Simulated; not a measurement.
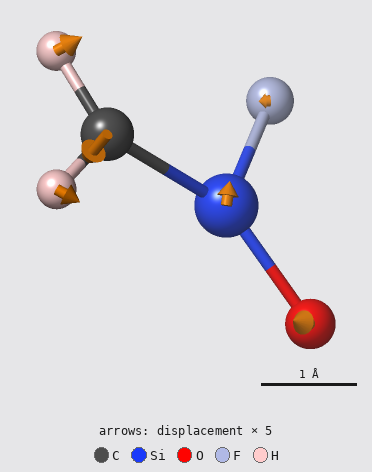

This is a relaxation of CH₂FOSi (charge −1). The starting structure is drawn; orange arrows show the displacements, magnified 5 times. The two geometries are superimposed by the best rigid fit.

Style: ball-and-stick. Shown from a free direction.

Theory: RKS PBE0-D4/def2-TZVPD.

The input:
```yaml
crystal:
  periodic: [false, false, false]
  atoms:
    - {symbol: C, position_ang: [-0.211190, 0.923390, -0.267840]}
    - {symbol: Si, position_ang: [0.301130, -0.657040, 0.326500]}
    - {symbol: O, position_ang: [1.134590, -1.276440, 1.448040]}
    - {symbol: F, position_ang: [-0.145520, -1.810350, -0.811330]}
    - {symbol: H, position_ang: [-0.141480, 1.798110, 0.367890]}
    - {symbol: H, position_ang: [-0.937540, 1.022340, -1.063250]}
basis:
  gaussian: {orbitals: def2-TZVPD}
total_charge: -1
hamiltonian: {xc: pbe0, dispersion: d4}
relax: {f_tol: 0.005, max_steps: 200}
```

Atoms of which element are displaced furthest, and by how much?

Answer. Carbon: up to 0.11 Å, against 0.07 Å for hydrogen.

What happened in the run?

Answer. The largest move after the best rigid fit is that of C1, 0.11 Å. Largest moves by element: C 0.11 Å, H 0.07 Å, O 0.07 Å, Si 0.05 Å, F 0.02 Å. Some distances before and after: Si2–F4 1.681 → 1.631 Å, C1–Si2 1.765 → 1.720 Å, Si2–O3 1.528 → 1.541 Å. Among the angles between lasting bonds that change: C1–Si2–O3 140.2° → 135.7°, H5–C1–H6 113.6° → 116.9°, O3–Si2–F4 111.3° → 114.3°. After 7 accepted moves (8 points after the start) the energy has fallen by 2.29 kcal/mol. The largest force component goes from 1.9 to 0.0013 eV/Å. The line search rejected the trial step at point 4 of the run, counted from 0.

The PBE0-D4/def2-TZVPD relaxation behind this (6 atoms in its input) needed 20 s of wall time on 2 threads (processor not recorded). The program was a development build.
